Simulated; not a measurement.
**Single-point calculation of ScAlC$_{2}$N$_{2}$**

System: ScAlC$_{2}$N$_{2}$ (P-1, 6 atoms in the cell).
Method: DFT PBE, scalar-relativistic, plane waves, PAW, spin-polarised.

The structure was made by a generator, so it may or may not be a known phase. Figures and captions count atoms from 1; the log counts them from 0 in places.

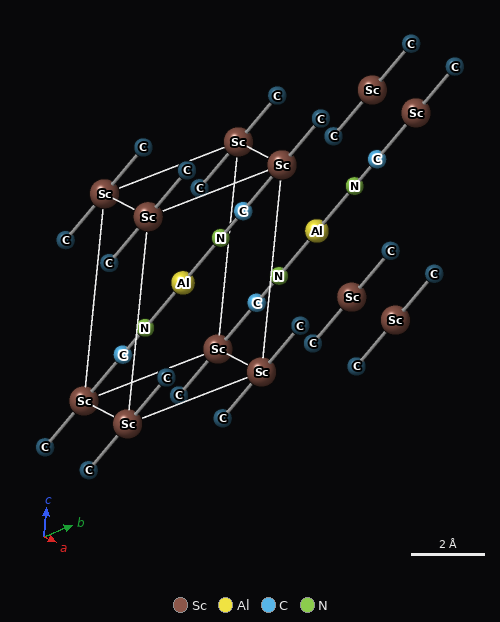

*The structure (ball-and-stick view of the cell of the calculation, repeated 1 × 2 × 1, seen slightly off an axis; neighbours outside the cell are drawn fainter). An atom can appear more than once, as a periodic image.*

Near neighbours in the periodic cell (some may lie outside the picture): Sc has 2 C at 2.02 Å; Al has 2 N at 1.96 Å; C has 1 N at 1.17 Å and 1 Sc at 2.02 Å; N has 1 Al at 1.96 Å and 1 C at 1.17 Å.

Input file
```yaml
crystal:
  lattice:
    - [4.03815928, 0.0, 0.0]
    - [0.08934095, 4.07392071, 0.0]
    - [1.90180604, 1.92809398, 5.82226473]
  atoms:
    - { symbol: Sc, position: [0.0, 0.0, 0.0] }
    - { symbol: Al, position: [0.5, 0.5, 0.5] }
    - { symbol: C, position: [0.1961393, 0.1961393, 0.1961393], spin: 1.0 }
    - { symbol: C, position: [0.8038607, 0.8038607, 0.8038607], spin: 1.0 }
    - { symbol: "N", position: [0.30963236, 0.30963236, 0.30963236], spin: 1.0 }
    - { symbol: "N", position: [0.69036764, 0.69036764, 0.69036764], spin: 1.0 }
basis:
  ecutwfc: 420
kpoints:
  mp_grid: { grid: [4, 4, 4] }
hamiltonian:
  xc: pbe
scf:
  occupations: { method: gaussian, width: 0.1 }
  lower_state_search: "off"
output:
  forces: true
  stress: true
  eigenvalues: true
  populations: true
magnetization:
  spin_polarized: true
```

Machine: 1 thread of Intel Xeon (Sapphire Rapids), 16 GiB of memory available, shared host.

Launch command:
```bash
dft run input.yaml --threads 1 --pin off --max-ram 2560MiB --backend cpu --events-out ev --progress --plain --runs-dir out
```

Log
```
Engine: dft, x86_64-unknown-linux-gnu
Pseudopotentials: kind: paw
Pseudopotential: Sc, paw, valence charge 11, recommended cutoff 420 eV (normal), Sc.paw
Pseudopotential: Al, paw, valence charge 3, recommended cutoff 420 eV (normal), Al.paw
Pseudopotential: C, paw, valence charge 4, recommended cutoff 420 eV (normal), C.paw
Pseudopotential: N, paw, valence charge 5, recommended cutoff 420 eV (normal), N.paw
Functional definition: PBE
  parameter kappa = 0.804
  parameter beta = 0.06672455060314922
  exchange = pbe_x(kappa = kappa, mu = beta*pi^2/3)
  correlation = pbe_c(beta = beta)
Crystal: 6 atoms, lattice volume = 95.783 Å³
Basis set: ecut = 420 eV, 1873 PW (Γ), exchange–correlation on 54×60×90 points (8 copies of the dense FFT grid, shifted against one another)
Bands: 24, of which v1, the nominal top of the filled ones, is band 16 counted from 1 (15 counted from 0)
Symmetry: 2 space group operations
Space group: P-1 (ITA 2), of the structure as read, at distance tolerance 4.6e-5 Å
Magnetic group: BNS 2.4 (UNI 4), of the structure as read, at distance tolerance 4.6e-5 Å
k-points: 36 of 64
Non-local potential: Sc, projectors of the file, l = 0: 3, l = 1: 2, l = 2: 3, l = 3: 1
Non-local potential: Al, projectors of the file, l = 0: 2, l = 1: 2, l = 2: 1
Non-local potential: C, projectors of the file, l = 0: 2, l = 1: 2, l = 2: 1
Non-local potential: N, projectors of the file, l = 0: 2, l = 1: 2, l = 2: 1
PAW form: soft (Blöchl's): semilocal exchange-correlation on the pseudo side does not see the compensation charge
PAW one-centre angular grid: Sc, 590 points (default); XC on 64 Gauss nodes
PAW one-centre angular grid: Al, 110 points (default); XC on 64 Gauss nodes
PAW one-centre angular grid: C, 110 points (default); XC on 64 Gauss nodes
PAW one-centre angular grid: N, 110 points (default); XC on 64 Gauss nodes
Initial density: superposition of atomic densities (chi_scale 0.1, normalization cell, long waves kept (reshape's long-wave potential 0.12 eV rms))
Starting moments: Σ|m| = 4 μB on 4 of 6 sites
Initial wavefunctions: pseudopotential atomic-orbital guess
Functional: x = pbe(κ = 0.804, μ = 0.2195149727645171), c = pbe(β = 0.06672455060314922)
SCF iter   1: F=—  HF=-3944.263601 eV  |F-HF|=—  |Δ(HF+E_count)|=         —  Δρ=8.50e-2 (↑7.68e-2 ↓8.50e-2)  dr2=3.74e1  dr2_m=1.64e0  M=0.835 μB ∫|m|=0.906 μB  β_m=0.30  ethr=3.10e-3  ⟨swp⟩=5.7  Hψ=7919  notcnv=0
preconditioner: auto → Kerker (q_TF=auto, 2.273 Å⁻¹)  [metal: Δε(μ)=0.018 eV  Ē_g=7.282 eV  σ=0.100 eV  W_gap=0.10  n_scr=22 (ndim 8)  ℏωp=17.0 eV  f_vac=0.000  D(μ)=5.15/eV (n_scr^D=48)]
spin=Collinear: Kerker preconditioning applied to the charge; magnetization (m = ρ↑ − ρ↓) channel mixes plain (no charge-response kernel on spin).
SCF iter   2: F=—  HF=-3940.466161 eV  |F-HF|=—  |Δ(HF+E_count)|=    3.80e0  Δρ=5.55e-2 (↑3.34e-2 ↓5.55e-2)  dr2=7.70e0  dr2_m=7.81e-1  M=0.811 μB ∫|m|=0.835 μB  β_m=0.30  ethr=3.10e-3  ⟨swp⟩=3.0  Hψ=4152  notcnv=0  defer=146
SCF iter   3: F=—  HF=-3939.354103 eV  |F-HF|=—  |Δ(HF+E_count)|=    1.11e0  Δρ=3.48e-2 (↑2.20e-2 ↓3.48e-2)  dr2=1.70e0  dr2_m=4.31e-1  M=0.720 μB ∫|m|=0.740 μB  β_m=0.30  ethr=3.10e-3  ⟨swp⟩=2.5  Hψ=3168  notcnv=0  defer=140
SCF iter   4: F=—  HF=-3939.097280 eV  |F-HF|=—  |Δ(HF+E_count)|=   2.57e-1  Δρ=1.96e-2 (↑1.96e-2 ↓1.80e-2)  dr2=2.57e-1  dr2_m=2.56e-1  M=0.559 μB ∫|m|=0.578 μB  β_m=0.30  ethr=3.10e-3  ⟨swp⟩=2.5  Hψ=3122  notcnv=0  defer=134
SCF iter   5: F=—  HF=-3939.149828 eV  |F-HF|=—  |Δ(HF+E_count)|=   5.25e-2  Δρ=1.40e-2 (↑1.40e-2 ↓1.18e-2)  dr2=6.66e-2  dr2_m=1.38e-1  M=0.527 μB ∫|m|=0.541 μB  β_m=0.30  ethr=8.04e-4  ⟨swp⟩=3.1  Hψ=3489  notcnv=0  defer=133
SCF iter   6: F=—  HF=-3939.190418 eV  |F-HF|=—  |Δ(HF+E_count)|=   4.06e-2  Δρ=9.70e-3 (↑9.70e-3 ↓9.70e-3)  dr2=1.07e-2  dr2_m=7.89e-2  M=0.469 μB ∫|m|=0.481 μB  β_m=0.30  ethr=2.08e-4  ⟨swp⟩=1.7  Hψ=1998  notcnv=0  defer=133
SCF iter   7: F=—  HF=-3939.216221 eV  |F-HF|=—  |Δ(HF+E_count)|=   2.58e-2  Δρ=7.73e-3 (↑6.89e-3 ↓7.73e-3)  dr2=4.15e-3  dr2_m=4.57e-2  M=0.420 μB ∫|m|=0.430 μB  β_m=0.30  ethr=3.35e-5  ⟨swp⟩=2.3  Hψ=2581  notcnv=0  defer=133
Mixer restart at iter 7: flushing history
spin-set hold released at iteration 7 (site moments contracting): the magnetisation degrees of freedom join the quasi-Newton model from the next iteration; the mixer history was flushed
SCF iter   8: F=—  HF=-3939.230665 eV  |F-HF|=—  |Δ(HF+E_count)|=   1.44e-2  Δρ=5.84e-3 (↑5.33e-3 ↓5.84e-3)  dr2=2.59e-3  dr2_m=2.67e-2  M=0.380 μB ∫|m|=0.388 μB  β_m=0.65  ethr=1.30e-5  ⟨swp⟩=1.6  Hψ=1936  notcnv=0  defer=133
SCF iter   9: F=—  HF=-3939.252247 eV  |F-HF|=—  |Δ(HF+E_count)|=   2.16e-2  Δρ=7.98e-4 (↑6.33e-4 ↓7.98e-4)  dr2=4.18e-4  dr2_m=3.85e-4  M=0.215 μB ∫|m|=0.218 μB  β_m=0.79  ethr=8.10e-6  ⟨swp⟩=2.0  Hψ=2480  notcnv=0  defer=133
SCF iter  10: F=—  HF=-3939.253141 eV  |F-HF|=—  |Δ(HF+E_count)|=   8.94e-4  Δρ=4.74e-4 (↑4.74e-4 ↓4.24e-4)  dr2=3.62e-4  dr2_m=1.39e-4  M=0.172 μB ∫|m|=0.174 μB  β_m=0.90  ethr=1.31e-6  ⟨swp⟩=2.2  Hψ=2831  notcnv=0  defer=130
SCF iter  11: F=—  HF=-3939.253749 eV  |F-HF|=—  |Δ(HF+E_count)|=   6.08e-4  Δρ=2.46e-4 (↑2.21e-4 ↓2.46e-4)  dr2=3.28e-5  dr2_m=4.23e-5  M=0.121 μB ∫|m|=0.122 μB  β_m=0.95  ethr=1.13e-6  ⟨swp⟩=2.0  Hψ=2422  notcnv=0  defer=130
SCF iter  12: F=—  HF=-3939.254070 eV  |F-HF|=—  |Δ(HF+E_count)|=   3.21e-4  Δρ=1.51e-4 (↑1.51e-4 ↓1.38e-4)  dr2=6.84e-6  dr2_m=1.77e-5  M=0.080 μB ∫|m|=0.082 μB  β_m=0.97  ethr=1.03e-7  ⟨swp⟩=3.0  Hψ=3161  notcnv=0  defer=128
SCF iter  13: F=—  HF=-3939.254251 eV  |F-HF|=—  |Δ(HF+E_count)|=   1.81e-4  Δρ=9.90e-5 (↑9.90e-5 ↓8.39e-5)  dr2=3.65e-6  dr2_m=6.72e-6  M=0.047 μB ∫|m|=0.049 μB  β_m=0.99  ethr=2.14e-8  ⟨swp⟩=3.1  Hψ=3443  notcnv=0  defer=128
SCF iter  14: F=—  HF=-3939.254330 eV  |F-HF|=—  |Δ(HF+E_count)|=   7.93e-5  Δρ=5.81e-5 (↑4.37e-5 ↓5.81e-5)  dr2=6.38e-6  dr2_m=1.72e-6  M=0.022 μB ∫|m|=0.023 μB  β_m=0.99  ethr=1.14e-8  ⟨swp⟩=3.0  Hψ=3455  notcnv=0  defer=128
SCF iter  15: F=—  HF=-3939.254351 eV  |F-HF|=—  |Δ(HF+E_count)|=   2.07e-5  Δρ=2.84e-5 (↑1.74e-5 ↓2.84e-5)  dr2=2.38e-6  dr2_m=2.00e-7  M=0.007 μB ∫|m|=0.007 μB  β_m=1.00  ethr=1.14e-8  ⟨swp⟩=3.1  Hψ=3061  notcnv=0  defer=128
SCF iter  16: F=—  HF=-3939.254353 eV  |F-HF|=—  |Δ(HF+E_count)|=   1.58e-6  Δρ=5.93e-6 (↑5.67e-6 ↓5.93e-6)  dr2=1.28e-7  dr2_m=1.83e-8  M=0.002 μB ∫|m|=0.002 μB  β_m=1.00  ethr=7.44e-9  ⟨swp⟩=2.2  Hψ=2594  notcnv=0  defer=128
iter 17 did not close the SCF: its close was put off for a magnetic moment that had not settled (scf_convergence_deferred on its scf_iter line)
SCF iter  17: F=-3939.254353 eV  HF=-3939.254353 eV  |F-HF|=4.20e-10  |Δ(HF+E_count)|=   1.36e-7  Δρ=1.70e-6 (↑1.70e-6 ↓1.33e-6)  dr2=1.21e-8  dr2_m=9.03e-10  M=0.000 μB ∫|m|=0.000 μB  β_m=1.00  ethr=3.13e-10  ⟨swp⟩=11.1  Hψ=8403  notcnv=0
iter 18 did not close the SCF: its close was put off for a magnetic moment that had not settled (scf_convergence_deferred on its scf_iter line)
SCF iter  18: F=-3939.254353 eV  HF=-3939.254353 eV  |F-HF|=1.05e-10  |Δ(HF+E_count)|=   7.24e-9  Δρ=4.82e-7 (↑4.73e-7 ↓4.82e-7)  dr2=8.85e-10  dr2_m=8.73e-11  M=-0.000 μB ∫|m|=0.000 μB  β_m=1.00  ethr=3.78e-11  ⟨swp⟩=2.0  Hψ=5300  notcnv=0
SCF iter  19: F=-3939.254353 eV  HF=-3939.254353 eV  |F-HF|=4.68e-11  |Δ(HF+E_count)|=  5.68e-10  Δρ=2.26e-7 (↑2.01e-7 ↓2.26e-7)  dr2=1.88e-10  dr2_m=9.67e-12  M=0.000 μB ∫|m|=0.000 μB  ethr=2.77e-12  ⟨swp⟩=1.0  Hψ=4651  notcnv=0
WARN: the starting moments were not kept: the SCF closed with an absolute magnetisation of 1.2e-5 μB, where they sum to 4 μB in size (4 sites). That is at most 0.1 of that sum. Measured as dr2_m measures the in/out step, that magnetisation stands 9.2e-12 eV from none, at or under the dr2_threshold of 1.0e-7 eV: it is no larger than a step whose dr2_m would equal this threshold. The system may hold no moment; this SCF shows only that its start led to no more than that. To try another start: raise the starting moments (crystal.atoms[].spin, magnetization.per_species, magnetization.initial_magnetization, or on a non-collinear deck that types none of these the spinor_matrix: blocks that start its atoms; where the total moment is fixed, keep their sum and leave initial_magnetization as it is; typed ones take the place of any that the run laid by itself, positive ones on a crystal's lanthanoids without a Hubbard term where scf.initial_density.shell_occupations: [] is typed) or, if the notice of its spin-set hold's release reads "site moments contracting" or "site moments show no strong build", lengthen the hold (scf.mixing.spin_hold: { on: { confirm: 4 } }). Each may lead to a state that holds a moment. A second SCF, from the converged charge density, with the starting moments and any scf.initial_density.shell_occupations laid on it anew, would have followed, and was not run: the deck does not ask for one (magnetization.retry_lost_moments is false, the default). To let it run, set magnetization.retry_lost_moments: true and run the deck again, where that key's refused combinations let it; where memory then withholds it, that run's warning says so.
SCF 1 converged in 19 iterations: F = -3939.254353 eV  dr2 = 1.88e-10
  greatest PAW one-centre occupation: 0.998 electrons in one spin orbital (limit 2), on the Sc atom at site 0 (counted from 0), in its partial waves of l = 0
```

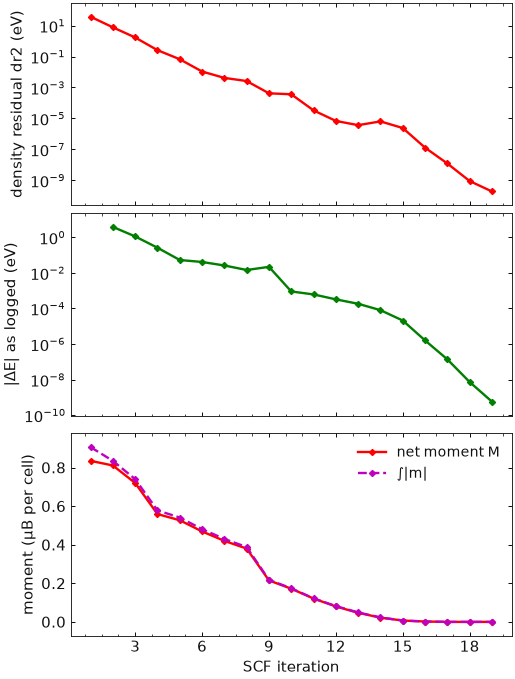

*Convergence of the self-consistent field: density residual dr2, size of the energy change and magnetic moment against the SCF iteration.*

The residual falls almost steadily, with no more than small rises. The net moment goes from 0.8 to 0.0 μB per cell, and ∫|m| falls to zero.

```
SCF converged after 19 iterations
Magnetization: 0.0000 μB (16.0000 up, 16.0000 down)
Absolute magnetization: 0.0000 μB (∫|ρ↑−ρ↓|, with the PAW one-centre terms)
Spin contamination: 0.0000 ħ² per cell (⟨S²⟩ above its minimum at these occupations)
Per-site moments (μB) at R_I (Å): [(2.5717191026563207e-8, 0.8340750181150884), (8.923570497895678e-7, 0.8095312503997241), (1.7399760199887078e-7, 0.48262498171165513), (1.7399760200639368e-7, 0.48262498171165485), (2.4196214107914233e-7, 0.48262498171165513), (2.419621410948784e-7, 0.48262498171165485)]
Free energy (F): -3939.254353 eV
Harris-Foulkes:  -3939.254353 eV  (|F-HF|=4.68e-11)
Internal energy: -3939.233993 eV  (E = F + TS)
E sigma→0 (E₀):  -3939.244173 eV
Entropy (-TS):   -0.020360 eV (-3.393 meV/atom)
Fermi energy:    5.729613 eV
--- Per-component energies (eV) ---
  E_band       = -267.096476
  E_kinetic    = 719.580964
  E_local      = -1993.570619  (includes V_loc(G=0)·N_el)
  E_nonlocal   = 245.921510
  E_hartree    = 677.607861
  E_xc         = -355.123549
  E_vxc        = -422.437925  (∫ρ·V_xc dr)
  E_paw        = -1876.258888  (= ΣΔE_a)
  E_vpaw       = -171.806252  (= ΣTr[D̂ρ^β])
  E_aug_tail   = 0.000218  (compensation charges beyond the density's cutoff)
  E_ewald      = -1357.391490
  E_smearing   = -0.020360  (= −TS)
  E_closure    = 0.000000  (closes the sum)
  Σ components = -3939.254353   (vs F -3939.254353, Δ=0.00e0)
--- Forces (eV/Å), atoms counted from 1 ---
  atom   1  Sc     0.00000000     0.00000000     0.00000000
  atom   2  Al     0.00000000     0.00000000     0.00000000
  atom   3  C     -0.43183582    -0.49484591    -0.27670134
  atom   4  C      0.43183582     0.49484591     0.27670134
  atom   5  N      2.18504261     2.20237159     1.83209304
  atom   6  N     -2.18504261    -2.20237159    -1.83209304
  max |Σ_I F_I| component: 0.00e0 eV/Å
--- Stress (GPa, compression-positive) ---
       10.658190      14.281139      13.789718
       14.281139      11.081128      14.033219
       13.789709      14.033210       5.567512
  P = ⅓ Tr σ = 9.1023 GPa (91.023 kbar)
--- Band table (eV; the first three rows and the last of 72) ---
  k-point 0 ↑: bands = ["-43.8885", "-22.7733", "-22.4972", "-22.4793", "-13.6302", "-13.3611", "-3.6332", "-2.7177", "-1.3621", "-0.4230", "0.2612", "0.5907", "1.1886", "1.4966", "4.8198", "4.9199", "5.4237", "6.6394", "7.0302", "7.5768", "7.6636", "8.9910", "10.2227", "10.7378"]
  k-point 1 ↑: bands = ["-43.8885", "-22.7733", "-22.4972", "-22.4794", "-13.5931", "-13.3998", "-3.6092", "-2.8457", "-1.1860", "-0.2378", "0.2995", "0.5314", "1.0307", "1.3045", "4.8952", "4.9673", "5.4912", "6.6691", "7.1713", "7.6062", "7.6687", "8.5735", "9.3682", "10.4113"]
  k-point 2 ↑: bands = ["-43.8885", "-22.7733", "-22.4972", "-22.4796", "-13.5216", "-13.4728", "-3.5802", "-2.9610", "-1.0300", "0.1331", "0.3903", "0.4206", "0.5877", "1.2251", "4.8807", "5.0032", "5.7564", "6.5408", "7.4076", "7.6364", "7.6505", "8.3316", "8.7791", "10.3258"]
  k-point 35 ↓: bands = ["-43.8862", "-22.7933", "-22.5230", "-22.4733", "-13.4215", "-13.3958", "-3.5629", "-3.3927", "-0.6612", "-0.2431", "-0.2005", "0.1856", "0.2395", "1.1970", "4.9227", "5.4567", "6.9111", "7.0818", "7.8004", "7.8252", "8.2157", "8.3706", "8.7128", "10.5625"]
--- Löwdin populations: 6 sites ---
  site symbol       q [e]    m [muB]
     0     Sc     10.2062    -0.0000
     1     Al      2.5676     0.0000
     2      C      4.2090     0.0000
     3      C      4.2090     0.0000
     4      N      5.2782     0.0000
     5      N      5.2782     0.0000
  spilling = 0.007866 (of n_electrons = 32.000000)
```

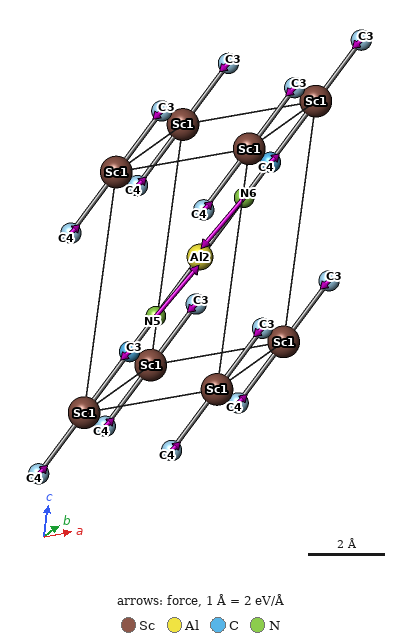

*Forces on the atoms as pink arrows (ball-and-stick view of the cell of the calculation, seen slightly off an axis; neighbours outside the cell are drawn fainter; atoms are numbered from 1 in the order of the input).*

The largest act on N5, N6 (3.60 eV/Å). The geometry is not a stationary point of this energy.

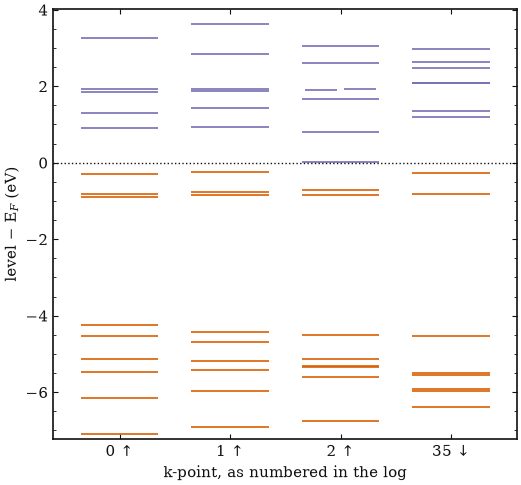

*Kohn–Sham levels near the Fermi level (dotted) at the few k-points that the log prints; levels within 0.02 eV of each other stand side by side.*

The system is metallic on the full mesh.

Summary

```tsv
quantity	value
outcome	converged
space group (tolerance 0.01 Å)	P-1 (2)
electrons treated	32
free energy	−3939.2544 eV
Fermi energy	5.730 eV
gap on the k-point mesh	none (metallic)
net moment of the cell	0.00 μB
integrated absolute moment	0.00 μB
pressure	9.10 GPa
largest force (length of the vector)	3.603 eV/Å
wall time	16 s
peak memory	0.49 GiB
```

Notes

Warnings of the run: some starting moments were not kept.
